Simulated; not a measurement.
# States layer by layer in YI₃ monolayer

The density of states of YI₃ monolayer, projected onto the atoms of each layer (PBE-D3(BJ), 6 × 6 k-points in the plane). Symbols along the top name the layers, the dashed line is the valence edge. The brightest or darkest 1 % of values share one colour.

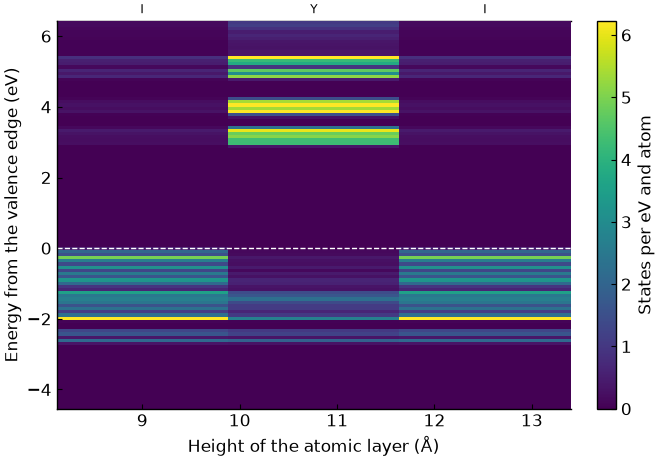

On this mesh of k-points the gap is 2.85 eV, and no layer has states in it. In the top 1 eV of the valence band the I layers at 9.0 and 12.5 Å have the most states per atom (2.23 per eV), in the lowest 1 eV of the conduction band the Y layer at 10.8 Å (2.64). Spin–orbit coupling is left out. Whether such a sheet can be made isn't tested here.

Values given without a source come from calculations.

Run time: 35 s on 4 threads of Intel Xeon Platinum 8488C (Sapphire Rapids), shared host (SCF, bands and DOS, PBE-D3(BJ), YI3, 8 atoms, k-mesh 6×6×1, cutoff 420 eV).
